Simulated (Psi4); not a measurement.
**Single-point calculation of C₂H₆B (charge +1)**

The run: single-point calculation of C₂H₆B, charge +1. Method and program: PBE/STO-3G, RKS, dispersion D3(BJ) (Psi4 1.11).

The geometry was optimised with PBE/STO-3G.

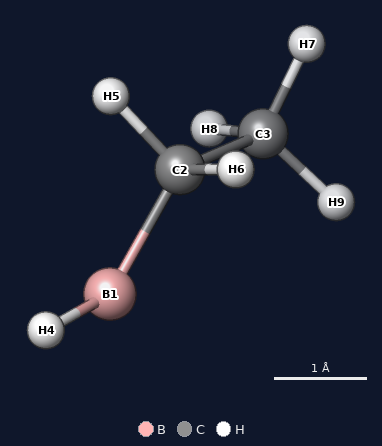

The input geometry (ball-and-stick view, seen at a tilt; atoms are numbered from 1 in the order of the input).

Results in brief

```csv
quantity,value
outcome,converged
total energy,−102.899126 hartree
dispersion energy,−0.004928 hartree
basis functions,21
HOMO,−13.37 eV
LUMO,−10.77 eV
hardware,"1 thread of INTEL XEON PLATINUM @ 2.30GHz (Emerald Rapids), 24 GiB of memory available, shared host"
wall time,4.2 s
peak memory,0.34 GiB
```

Input file (job.dat)
```
memory 1600 MB

molecule system {
  1 1
  B
  C 1 R2
  C 2 R3 1 A3
  H 1 R4 2 A4 3 D4
  H 2 R5 3 A5 1 D5
  H 2 R6 5 A6 1 D6
  H 3 R7 2 A7 6 D7
  H 3 R8 7 A8 2 D8
  H 3 R9 8 A9 7 D9

  R2 = 1.565767
  R3 = 1.561719
  A3 = 117.51992
  R4 = 1.187805
  A4 = 122.68919
  D4 = 178.95589
  R5 = 1.115938
  A5 = 109.04105
  D5 = -122.7903
  R6 = 1.1154
  A6 = 104.38139
  D6 = -114.9882
  R7 = 1.106901
  A7 = 111.12047
  D7 = -57.00051
  R8 = 1.105873
  A8 = 108.08828
  D8 = 121.75345
  R9 = 1.105859
  A9 = 107.91068
  D9 = -116.65113
}

set {
  basis STO-3G
}

energy_value, wavefunction = energy("pbe-d3(bj)", return_wfn=True)
```

Launch command:
```bash
psi4 -n 1 job.dat job.out
```

Output
```
Psi4 1.11 release

   => Loading Basis Set <=

    Name: STO-3G
    Role: ORBITAL
    Keyword: BASIS

   => PBE-D3(BJ): Empirical Dispersion <=

        s6 =       1.000000
        s8 =       0.787500
        a1 =       0.428900
        a2 =       4.440700

         ---------------------------------------------------------
                                   SCF
                              RKS Reference
                        1 Threads,   1525 MiB Core
         ---------------------------------------------------------

  ==> Geometry <==

    Molecular point group: c1
    Full point group: C1

    Geometry (in Angstrom), charge = 1, multiplicity = 1:

       Center              X                  Y                   Z               Mass
    ------------   -----------------  -----------------  -----------------  -----------------
         B            0.000198834244     0.479093610195    -1.385976517057    11.009305360000
         C            0.000198834244     0.479093610195     0.179790482943    12.000000000000
         C            0.000198834244    -0.905917265426     0.901393635217    12.000000000000
         H           -0.018017333299     1.478599393744    -2.027488074177     1.007825032230
         H            0.886992074764     1.065935993682     0.518215342187     1.007825032230
         H           -0.875827445734     1.073703327884     0.530695598919     1.007825032230
         H            0.014213808518    -0.782586702412     2.001313167057     1.007825032230
         H            0.886937323207    -1.499544435499     0.611123541560     1.007825032230
         H           -0.901205428711    -1.487526705733     0.632832763993     1.007825032230

  Running in c1 symmetry.

  Rotational constants: A =      1.28839  B =      0.28657  C =      0.25716 [cm^-1]
  Rotational constants: A =  38625.08040  B =   8591.22890  C =   7709.40687 [MHz]
  Nuclear repulsion =   62.216597623116840

  Charge       = 1
  Multiplicity = 1
  Electrons    = 22
  Nalpha       = 11
  Nbeta        = 11

  ==> Algorithm <==

  SCF Algorithm Type is DF.
  DIIS enabled.
  MOM disabled.
  Fractional occupation disabled.
  Guess Type is SAD.
  Energy threshold   = 1.00e-06
  Density threshold  = 1.00e-06
  Integral threshold = 1.00e-12

  ==> Primary Basis <==

  Basis Set: STO-3G
    Blend: STO-3G
    Number of shells: 15
    Number of basis functions: 21
    Number of Cartesian functions: 21
    Spherical Harmonics?: true
    Max angular momentum: 1

  ==> DFT Potential <==

   => LibXC <=

    Version 7.1.2

   => Composite Functional: PBE-D3BJ2B <=

    PBE GGA Exchange-Correlation Functional

    Deriv               =              1
    GGA                 =           TRUE
    Meta                =          FALSE

    Exchange Hybrid     =          FALSE
    MP2 Hybrid          =          FALSE

   => Exchange Functionals <=

    1.0000     XC_GGA_X_PBE

   => Correlation Functionals <=

    1.0000     XC_GGA_C_PBE

   => LibXC Density Thresholds  <==

    XC_GGA_C_PBE:  1.00E-12
    XC_GGA_X_PBE:  1.00E-15

   => Molecular Quadrature <=

    Radial Scheme          =       TREUTLER
    Pruning Scheme         =           NONE
    Nuclear Scheme         =       TREUTLER

    Blocking Scheme        =         OCTREE
    BS radius alpha        =              1
    Pruning alpha          =              1
    Radial Points          =             75
    Spherical Points       =            302
    Total Points           =         192696
    Total Blocks           =           1495
    Max Points             =            256
    Max Functions          =             21
    Weights Tolerance      =       1.00E-15

   => Loading Basis Set <=

    Name: (STO-3G AUX)
    Role: JKFIT
    Keyword: DF_BASIS_SCF

  ==> Integral Setup <==

  DFHelper Memory: AOs need 0.002 GiB; user supplied 1.008 GiB.
  SCF_SUBTYPE=INCORE selected. In-core MEM_DF algorithm will be used.
  Using in-core AOs.

  ==> MemDFJK: Density-Fitted J/K Matrices <==

    J tasked:                   Yes
    K tasked:                    No
    wK tasked:                   No
    Memory [MiB]:              1032
    Algorithm:                 Core
    Schwarz Cutoff:           1E-12
    Mask sparsity (%):       0.4535
    Fitting Condition:        1E-10

   => Auxiliary Basis Set <=

  Basis Set: (STO-3G AUX)
    Blend: DEF2-UNIVERSAL-JKFIT
    Number of shells: 111
    Number of basis functions: 333
    Number of Cartesian functions: 387
    Spherical Harmonics?: true
    Max angular momentum: 4

  Cached 100.0% of DFT collocation blocks in 0.109 [GiB].

  Minimum eigenvalue in the overlap matrix is 2.1608093009E-01.
  Reciprocal condition number of the overlap matrix is 8.8245071726E-02.
    Using symmetric orthogonalization.

  ==> Pre-Iterations <==

  SCF Guess: Superposition of Atomic Densities via on-the-fly atomic UHF (no occupation information).

   -------------------------
    Irrep   Nso     Nmo
   -------------------------
     A         21      21
   -------------------------
    Total      21      21
   -------------------------

  ==> Iterations <==

                           Total Energy        Delta E     RMS |[F,P]|

   @DF-RKS iter SAD:  -101.45829673493820   -1.01458e+02   0.00000e+00
   @DF-RKS iter   1:  -102.83470673491482   -1.37641e+00   1.17574e-02 ADIIS/DIIS
   @DF-RKS iter   2:  -101.96424760393272    8.70459e-01   4.82903e-02 ADIIS/DIIS
   @DF-RKS iter   3:  -102.88460595239849   -9.20358e-01   6.14972e-03 ADIIS/DIIS
   @DF-RKS iter   4:  -102.89829482232649   -1.36889e-02   1.64563e-03 ADIIS/DIIS
   @DF-RKS iter   5:  -102.89907676255243   -7.81940e-04   3.91881e-04 ADIIS/DIIS
   @DF-RKS iter   6:  -102.89912265681157   -4.58943e-05   1.00646e-04 ADIIS/DIIS
   @DF-RKS iter   7:  -102.89912566386521   -3.00705e-06   1.28677e-05 DIIS
   @DF-RKS iter   8:  -102.89912572211227   -5.82471e-08   2.23363e-06 DIIS
   @DF-RKS iter   9:  -102.89912572523745   -3.12518e-09   1.21743e-07 DIIS
  Energy and wave function converged.

  ==> Post-Iterations <==

   Electrons on quadrature grid:
      Ntotal   =   22.0000086507 ; deviation = 8.651e-06

    Orbital Energies [Eh]
    ---------------------

    Doubly Occupied:

       1A    -10.008008     2A     -9.935568     3A     -6.751077
       4A     -0.907340     5A     -0.770425     6A     -0.678721
       7A     -0.613805     8A     -0.604235     9A     -0.528931
      10A     -0.495345    11A     -0.491405

    Virtual:

      12A     -0.395865    13A     -0.334789    14A      0.046897
      15A      0.095591    16A      0.117438    17A      0.138277
      18A      0.171057    19A      0.218379    20A      0.221703
      21A      0.238701

    Final Occupation by Irrep:
              A
    DOCC [    11 ]
    NA   [    11 ]
    NB   [    11 ]

  @DF-RKS Final Energy:  -102.89912572523745

   => Energetics <=

    Nuclear Repulsion Energy =             62.2165976231168401
    One-Electron Energy =                -254.8051504563606784
    Two-Electron Energy =                 106.2476988643193465
    DFT Exchange-Correlation Energy =     -16.5533434169094171
    Empirical Dispersion Energy =          -0.0049283394035278
    VV10 Nonlocal Energy =                  0.0000000000000000
    Total Energy =                       -102.8991257252374538

Computation Completed

Properties will be evaluated at   0.000000,   0.000000,   0.000000 [a0]

Properties computed using the SCF density matrix

 Multipole Moments:

 ------------------------------------------------------------------------------------
     Multipole            Electronic (a.u.)      Nuclear  (a.u.)        Total (a.u.)
 ------------------------------------------------------------------------------------

 L = 1.  Multiply by 2.5417464519 to convert [e a0] to [Debye]
 Dipole X            :          0.0133028           -0.0066647            0.0066381
 Dipole Y            :          1.2280410           -0.5988410            0.6292000
 Dipole Z            :         -4.8265608            3.4466988           -1.3798620
 Magnitude           :                                                    1.5165606

 ------------------------------------------------------------------------------------

	total time  =          3 seconds =       0.05 minutes

    Psi4 run time: 0:00:03.44
```

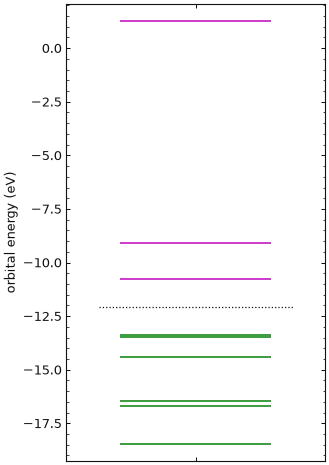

Orbital energies near the frontier; the dotted line parts filled from empty levels, and levels within 0.02 eV of each other stand side by side. Highest filled −13.37 eV, lowest empty −10.77 eV, 2.60 eV apart.
